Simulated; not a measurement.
# 2H-WSSe 4 layers, 2H (AA') from above and from the side

2H-WSSe 4 layers, 2H (AA'); a = 3.217 Å in the plane. Cell and atoms were relaxed with PBE with D3(BJ) dispersion.

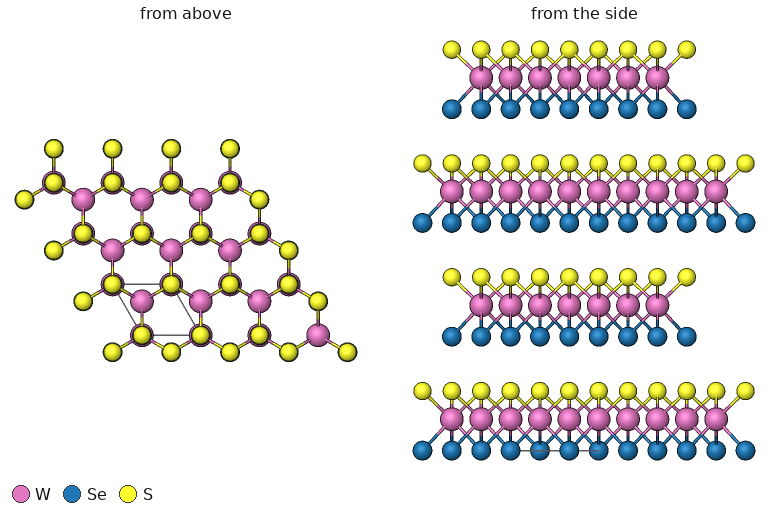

Four layers lie on one another. The gap between them, from the highest nuclei of one to the lowest of the next, measures 2.97 or 2.98 Å, and no bonds cross it. The closest atoms on its two sides are 3.51 Å apart. Each W has three Se and three S neighbours, 2.41–2.53 Å away, at the corners of a trigonal prism. Seen from above, the lower neighbours of W hide right under the upper ones, as in any trigonal prism that stands upright.

The run (cell relaxation, PBE-D3(BJ), WSeS, 12 atoms, k-mesh 12×12×1, cutoff 420 eV) took 9.2 min on 4 threads of Arm Neoverse V2, shared host.
